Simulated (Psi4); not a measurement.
Property calculation of SiH4O

SiH4O, computed with SCAN/cc-pVDZ, RKS (Psi4 1.11).

The geometry comes from this level: PBE0-D4/def2-TZVP.

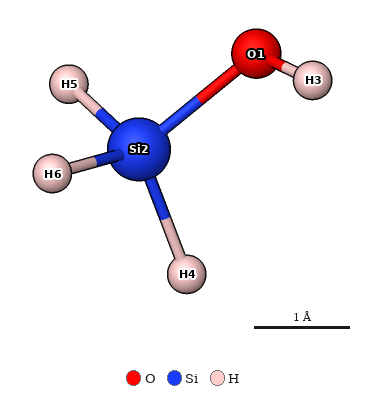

Figure 1. The input geometry (ball-and-stick view, seen at a tilt; atoms are numbered from 1 in the order of the input). Bond lengths as drawn: H–O 0.96 Å, H–Si 1.48 to 1.49 Å and O–Si 1.65 Å.

**Key numbers**

```csv
quantity,value
outcome,converged
total energy,−367.124253 hartree
basis functions,52
HOMO,−7.30 eV
LUMO,0.13 eV
dipole moment,1.34 D
hardware,"1 thread of Intel Xeon @ 2.90GHz (Ice Lake), 16 GiB of memory available, shared host"
wall time,23 s
peak memory,0.95 GiB
```

**Input file (job.py)**
```python
import psi4

psi4.set_memory(1600000000)
psi4.set_num_threads(1)
psi4.set_output_file('output.dat', False)

m = psi4.geometry("""
O      1.20318862    -1.94698483     0.79179525
Si    -0.06746322     0.65479010    -0.35337879
H      0.13058008    -3.07874180     1.70963522
H     -2.13217799     0.08636048    -2.17847628
H      2.00405456     2.01236935    -1.65464419
H     -1.13818204     2.27220669     1.68506879
units au
symmetry c1
""")

options = {'basis': 'cc-pVDZ', 'puream': True, 'scf_type': 'pk', 'dft_radial_points': 99, 'dft_spherical_points': 590, 'd_convergence': 1e-10, 'e_convergence': 1e-10}
psi4.set_options(options)

e, wfn = psi4.energy('SCAN', return_wfn=True)
psi4.oeprop(wfn, 'DIPOLE', 'QUADRUPOLE', 'MULLIKEN_CHARGES', 'LOWDIN_CHARGES')
print(f'total energy {e:.8f} hartree = {e * 27.211386:.5f} eV')
```

Command:
```bash
python job.py
```

**The program's output**
```
Psi4 1.11 release

   => Loading Basis Set <=

    Name: CC-PVDZ
    Role: ORBITAL
    Keyword: BASIS

         ---------------------------------------------------------
                                   SCF
                              RKS Reference
                        1 Threads,   1525 MiB Core
         ---------------------------------------------------------

  ==> Geometry <==

    Molecular point group: c1
    Full point group: C1

    Geometry (in Bohr), charge = 0, multiplicity = 1:

       Center              X                  Y                   Z               Mass
    ------------   -----------------  -----------------  -----------------  -----------------
         O            0.865442531156    -1.706989381684     0.743123479199    15.994914619570
         SI          -0.405209308844     0.894785548316    -0.402050560801    27.976926534650
         H           -0.207166008844    -2.838746351684     1.660963449199     1.007825032230
         H           -2.469924078844     0.326355928316    -2.227148050801     1.007825032230
         H            1.666308471156     2.252364798316    -1.703315960801     1.007825032230
         H           -1.475928128844     2.512202138316     1.636397019199     1.007825032230

  Running in c1 symmetry.

  Rotational constants: A =      2.56742  B =      0.46235  C =      0.45332 [cm^-1]
  Rotational constants: A =  76969.40955  B =  13860.85813  C =  13590.24550 [MHz]
  Nuclear repulsion =   64.754891801432322

  Charge       = 0
  Multiplicity = 1
  Electrons    = 26
  Nalpha       = 13
  Nbeta        = 13

  ==> Algorithm <==

  SCF Algorithm Type is PK.
  DIIS enabled.
  MOM disabled.
  Fractional occupation disabled.
  Guess Type is SAD.
  Energy threshold   = 1.00e-10
  Density threshold  = 1.00e-10
  Integral threshold = 1.00e-12

  ==> Primary Basis <==

  Basis Set: CC-PVDZ
    Blend: CC-PVDZ
    Number of shells: 26
    Number of basis functions: 52
    Number of Cartesian functions: 54
    Spherical Harmonics?: true
    Max angular momentum: 2

  ==> DFT Potential <==

   => LibXC <=

    Version 7.1.2

   => Composite Functional: SCAN <=

    Deriv               =              1
    GGA                 =           TRUE
    Meta                =           TRUE

    Exchange Hybrid     =          FALSE
    MP2 Hybrid          =          FALSE

   => Exchange Functionals <=

    1.0000   XC_MGGA_X_SCAN

   => Correlation Functionals <=

    1.0000   XC_MGGA_C_SCAN

   => LibXC Density Thresholds  <==

    XC_MGGA_C_SCAN:  1.00E-15
    XC_MGGA_X_SCAN:  1.00E-15

   => Molecular Quadrature <=

    Radial Scheme          =       TREUTLER
    Pruning Scheme         =           NONE
    Nuclear Scheme         =       TREUTLER

    Blocking Scheme        =         OCTREE
    BS radius alpha        =              1
    Pruning alpha          =              1
    Radial Points          =             99
    Spherical Points       =            590
    Total Points           =         335254
    Total Blocks           =           2430
    Max Points             =            256
    Max Functions          =             52
    Weights Tolerance      =       1.00E-15

  ==> Integral Setup <==

  Using in-core PK algorithm.
   Calculation information:
      Number of atoms:                   6
      Number of AO shells:              26
      Number of primitives:             92
      Number of atomic orbitals:        54
      Number of basis functions:        52

      Integral cutoff                 1.00e-12
      Number of threads:                 1

  Performing in-core PK
  Using 1900262 doubles for integral storage.
  We computed 61776 shell quartets total.
  Whereas there are 61776 unique shell quartets.

  ==> DiskJK: Disk-Based J/K Matrices <==

    J tasked:                  Yes
    K tasked:                   No
    wK tasked:                  No
    Memory [MiB]:               55
    Schwarz Cutoff:          1E-12

  Cached 50.0% of DFT collocation blocks in 0.597 [GiB].

  Minimum eigenvalue in the overlap matrix is 1.5371297732E-02.
  Reciprocal condition number of the overlap matrix is 3.8502194936E-03.
    Using symmetric orthogonalization.

  ==> Pre-Iterations <==

  SCF Guess: Superposition of Atomic Densities via on-the-fly atomic UHF (no occupation information).

   -------------------------
    Irrep   Nso     Nmo
   -------------------------
     A         52      52
   -------------------------
    Total      52      52
   -------------------------

  ==> Iterations <==

                        Total Energy        Delta E     RMS |[F,P]|

   @RKS iter SAD:  -366.71690669724160   -3.66717e+02   0.00000e+00
   @RKS iter   1:  -366.95493089223459   -2.38024e-01   1.25671e-02 ADIIS/DIIS
   @RKS iter   2:  -366.48692533471279    4.68006e-01   2.36784e-02 ADIIS/DIIS
   @RKS iter   3:  -367.12019235145385   -6.33267e-01   1.45895e-03 ADIIS/DIIS
   @RKS iter   4:  -367.12384199991095   -3.64965e-03   5.05952e-04 ADIIS/DIIS
   @RKS iter   5:  -367.12423925367938   -3.97254e-04   9.07383e-05 DIIS
   @RKS iter   6:  -367.12425241058941   -1.31569e-05   1.19869e-05 DIIS
   @RKS iter   7:  -367.12425262666528   -2.16076e-07   1.68186e-06 DIIS
   @RKS iter   8:  -367.12425263248969   -5.82440e-09   2.81639e-07 DIIS
   @RKS iter   9:  -367.12425263265715   -1.67461e-10   6.34965e-08 DIIS
   @RKS iter  10:  -367.12425263266516   -8.01492e-12   1.24789e-08 DIIS
   @RKS iter  11:  -367.12425263266493    2.27374e-13   1.03575e-09 DIIS
   @RKS iter  12:  -367.12425263266493    0.00000e+00   1.03156e-10 DIIS
   @RKS iter  13:  -367.12425263266539   -4.54747e-13   1.77781e-11 DIIS
  Energy and wave function converged.

  ==> Post-Iterations <==

   Electrons on quadrature grid:
      Ntotal   =   26.0000000064 ; deviation = 6.371e-09

    Orbital Energies [Eh]
    ---------------------

    Doubly Occupied:

       1A    -65.880758     2A    -18.961638     3A     -5.228639
       4A     -3.573740     5A     -3.571002     6A     -3.570856
       7A     -0.973157     8A     -0.534129     9A     -0.438802
      10A     -0.346538    11A     -0.345050    12A     -0.295759
      13A     -0.268360

    Virtual:

      14A      0.004911    15A      0.066924    16A      0.077042
      17A      0.081396    18A      0.112212    19A      0.270079
      20A      0.270698    21A      0.325383    22A      0.356530
      23A      0.366286    24A      0.383675    25A      0.445938
      26A      0.453546    27A      0.564592    28A      0.652043
      29A      0.795841    30A      0.848722    31A      0.860892
      32A      1.004662    33A      1.032510    34A      1.146202
      35A      1.221745    36A      1.299886    37A      1.347742
      38A      1.464111    39A      1.469075    40A      1.534953
      41A      1.636039    42A      1.703354    43A      1.848107
      44A      1.906687    45A      1.997410    46A      2.022826
      47A      2.194548    48A      2.717392    49A      2.858171
      50A      2.950168    51A      3.091490    52A      3.697462

    Final Occupation by Irrep:
              A
    DOCC [    13 ]
    NA   [    13 ]
    NB   [    13 ]

  @RKS Final Energy:  -367.12425263266539

   => Energetics <=

    Nuclear Repulsion Energy =             64.7548918014323220
    One-Electron Energy =                -635.9273746344540541
    Two-Electron Energy =                 235.0864896233387924
    DFT Exchange-Correlation Energy =     -31.0382594229825060
    Empirical Dispersion Energy =           0.0000000000000000
    VV10 Nonlocal Energy =                  0.0000000000000000
    Total Energy =                       -367.1242526326653888

Computation Completed

Properties will be evaluated at   0.000000,   0.000000,   0.000000 [a0]

Properties computed using the SCF density matrix

 Multipole Moments:

 ------------------------------------------------------------------------------------
     Multipole            Electronic (a.u.)      Nuclear  (a.u.)        Total (a.u.)
 ------------------------------------------------------------------------------------

 L = 1.  Multiply by 2.5417464519 to convert [e a0] to [Debye]
 Dipole X            :          0.8128511           -1.2360998           -0.4232487
 Dipole Y            :         -1.3347471            1.1232591           -0.2114879
 Dipole Z            :          0.5459174           -0.3168236            0.2290939
 Magnitude           :                                                    0.5256906

 ------------------------------------------------------------------------------------

	total time  =         21 seconds =       0.35 minutes

Properties will be evaluated at   0.000000,   0.000000,   0.000000 [a0]
OEProp: No title given, name of density matrix used for the following properties is 'SCF density'

 Multipole Moments:

 ------------------------------------------------------------------------------------
     Multipole            Electronic (a.u.)      Nuclear  (a.u.)        Total (a.u.)
 ------------------------------------------------------------------------------------

 L = 1.  Multiply by 2.5417464519 to convert [e a0] to [Debye]
 Dipole X            :          0.8128511           -1.2360998           -0.4232487
 Dipole Y            :         -1.3347471            1.1232591           -0.2114879
 Dipole Z            :          0.5459174           -0.3168236            0.2290939
 Magnitude           :                                                    0.5256906

 L = 2.  Multiply by 1.3450342976 to convert [e a0^2] to [Debye ang]
 Quadrupole XX       :        -35.7545372           19.3890408          -16.3654964
 Quadrupole XY       :         18.3172363          -17.0671436            1.2500927
 Quadrupole XZ       :         -7.9788499            7.3291874           -0.6496626
 Quadrupole YY       :        -68.2988616           54.0687743          -14.2300874
 Quadrupole YZ       :         18.9478583          -20.3519433           -1.4040850
 Quadrupole ZZ       :        -35.1564873           19.9789537          -15.1775336
 Traceless XX        :         10.6487582          -11.7565488           -1.1077906
 Traceless YY        :        -21.8955662           22.9231847            1.0276184
 Traceless ZZ        :         11.2468081          -11.1666359            0.0801722

 ------------------------------------------------------------------------------------
  Mulliken Charges: (a.u.)
   Center  Symbol    Alpha    Beta     Spin     Total
       1     O     4.18212  4.18212  0.00000 -0.36424
       2    SI     6.77325  6.77325  0.00000  0.45350
       3     H     0.41181  0.41181  0.00000  0.17637
       4     H     0.54787  0.54787  0.00000 -0.09574
       5     H     0.53709  0.53709  0.00000 -0.07418
       6     H     0.54786  0.54786  0.00000 -0.09572

   Total alpha = 13.00000, Total beta = 13.00000, Total charge =  0.00000

  Lowdin Charges: (a.u.)
   Center  Symbol    Alpha    Beta     Spin     Total
       1     O     4.06011  4.06011  0.00000 -0.12022
       2    SI     6.84289  6.84289  0.00000  0.31422
       3     H     0.47066  0.47066  0.00000  0.05869
       4     H     0.54478  0.54478  0.00000 -0.08956
       5     H     0.53679  0.53679  0.00000 -0.07358
       6     H     0.54477  0.54477  0.00000 -0.08955

  Total alpha = 13.00000, Total beta = 13.00000, Total charge = -0.00000
```

**Standard output**
```
total energy -367.12425263 hartree = -9989.95975 eV
```

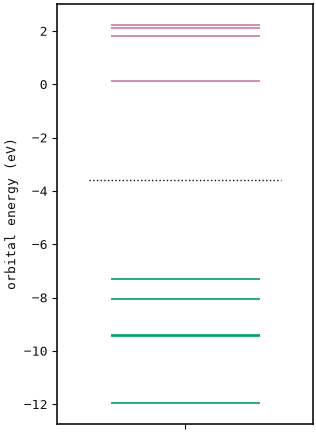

Figure 2. Orbital energies near the frontier; the dotted line parts filled from empty levels, and levels within 0.02 eV of each other stand side by side. Highest filled −7.30 eV, lowest empty 0.13 eV, 7.43 eV apart.
